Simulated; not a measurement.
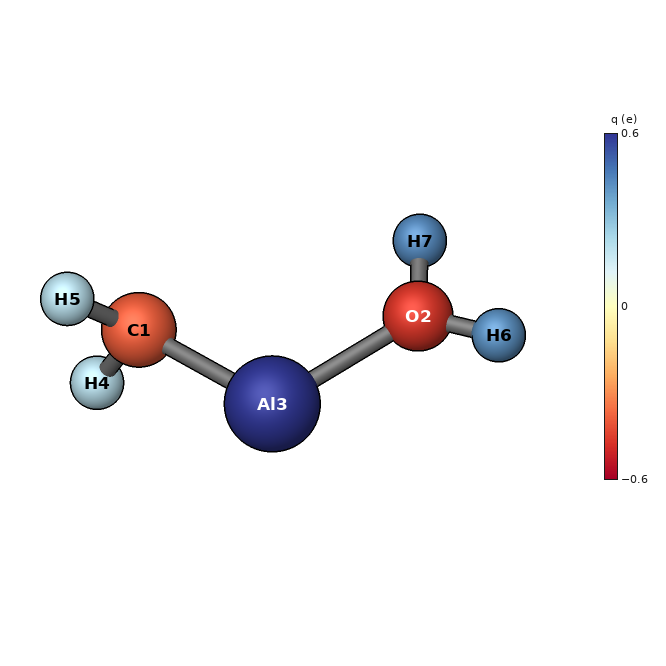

Atoms are coloured by their Mulliken charges. Charge +1, singlet. The computed structure is the end point of a PBE0-D4/def2-TZVP optimisation. No frequency run is at hand to confirm it as a minimum. Method: RKS PBE0-D4/def2-TZVP.

**Which atom carries the highest charge (most positive or least negative)?**

Al3 (0.59 e).

**And the lowest?**

O2 (−0.46 e).

Give the Mulliken charges atom by atom.

```
atom  value (e)
  C1      −0.39
  O2      −0.46
 Al3       0.59
  H4       0.20
  H5       0.20
  H6       0.42
  H7       0.43
```

Mulliken values depend strongly on the basis set and can even reverse the polarity of a bond.

Time and hardware: the PBE0-D4/def2-TZVP run behind this (7 atoms in its input) needed 15 s on 2 threads of Arm Neoverse V2. The host was shared with other jobs. The program was a development build.
